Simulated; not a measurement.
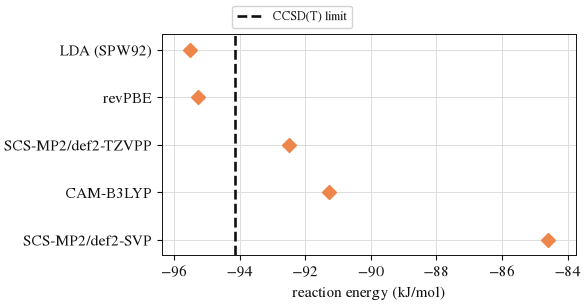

Electronic reaction energy of CH₃Cl₂InO (C[O][In]([Cl])[Cl]) + H₂Se ([SeH2]) → InHSeCl₂ ([Cl][In]([Cl])[SeH]) + CH₄O (CO) (SMILES in brackets) at several levels (functionals in def2-TZVPP unless a basis is named), isolated molecules at PBE0-D4 triple-zeta geometries, minima by their frequencies, no zero-point or thermal terms. The line is frozen-core CCSD(T) at the basis limit (MP2 extrapolated from triple and quadruple zeta, plus CCSD(T) less MP2 in a smaller set). The distance of SCS-MP2/def2-TZVPP and SCS-MP2/def2-SVP to the limit includes basis error. Core potentials past Kr.

What range do the values span, the line included?

Answer. From −95.5 kJ/mol (LDA (SPW92)) to −84.6 kJ/mol (SCS-MP2/def2-SVP).

Give the values.

Answer.
```csv
level,kJ/mol,less CCSD(T) limit
LDA (SPW92),−95.5,−1.4
revPBE,−95.3,−1.1
SCS-MP2/def2-TZVPP,−92.5,1.6
CAM-B3LYP,−91.3,2.9
SCS-MP2/def2-SVP,−84.6,9.5
CCSD(T) limit,−94.1,0.0
```

Known limits of this run: no scalar relativity up to krypton; outer-core shells are correlated without core-valence functions, which makes the correlated values less sure; spin-orbit coupling is left out, and with In it can shift these values; one conformer of each flexible molecule.
